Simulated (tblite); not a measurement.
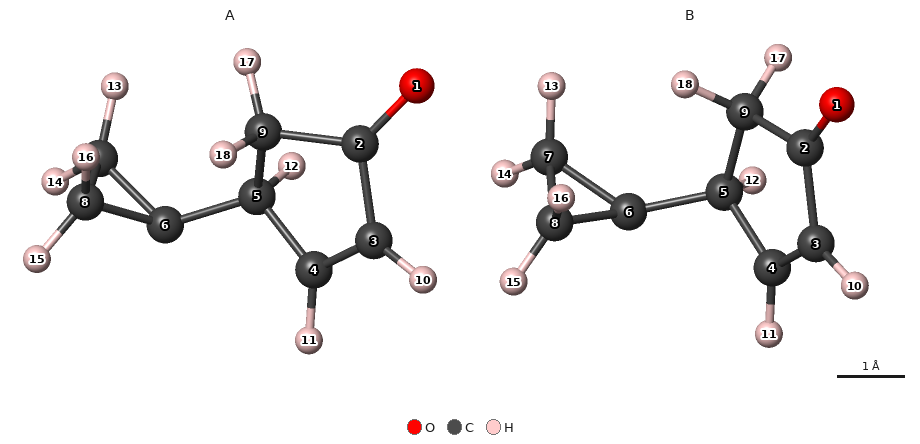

Two geometries of C₈H₉O (multiplicity 2), drawn at one scale. One is the start of a relaxation, the other its converged end. The picture is a ball-and-stick view, seen at a tilt.

The calculation used GFN2-xTB geometry optimisation, gas phase (tblite). 

Which of the two is the end point?

Structure B is the relaxed one. H18 moves most after the best rigid fit: 1.39 Å. By element the largest moves are H 1.39 Å, O 1.11 Å, C 0.64 Å. Near-neighbour distances that change, for instance: O1–C2 1.260 → 1.206 Å, C5–C9 1.501 → 1.551 Å, C8–H15 1.127 → 1.082 Å, C6–C7 1.505 → 1.463 Å. Among the angles between lasting bonds that change: C5–C6–C7 120.8° → 134.2°, C5–C6–C8 122.5° → 133.8°, C6–C8–H15 111.6° → 119.2°. Groups turn about C5–C6 by about 30°. After 142 geometry steps the energy has fallen by 18.7 kcal/mol.

A run of the GFN2-xTB geometry optimisation behind this (18 atoms in its input) took 1.4 s on one thread of Arm Neoverse N1, with a peak memory of 0.18 GiB. The host was shared with other jobs.
